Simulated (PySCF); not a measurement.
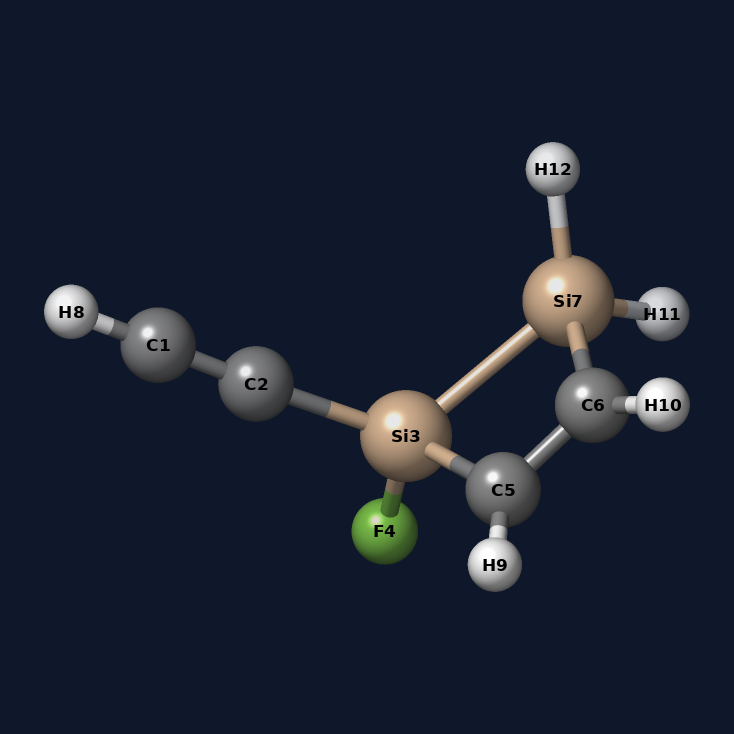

The geometry was computed by an optimisation with PBE0-D3(BJ)/def2-SVP. No frequency run is at hand to confirm it as a minimum. Method: delta-SCF UKS SCAN, pcX-2 on the ionised atom, pcseg-1 elsewhere, spin-free X2C (PySCF 2.14.0).

Give the core-electron binding energies (to vacuum; p and d levels without spin–orbit splitting) of C1 1s, C2 1s, Si3 1s, Si3 2p, F4 1s, C5 1s, C6 1s, Si7 1s, Si7 2p.

```
atom  level  binding energy (eV)
  C1     1s                290.6
  C2     1s                290.4
 Si3     1s               1847.6
 Si3     2p                107.8
  F4     1s                691.9
  C5     1s                290.3
  C6     1s                290.4
 Si7     1s               1846.3
 Si7     2p                106.8
```

The PySCF run behind this (12 atoms in its input) took 72 s on one thread of Arm Neoverse V2, with a peak memory of 0.64 GiB. The host was shared with other jobs, which can slow a run.
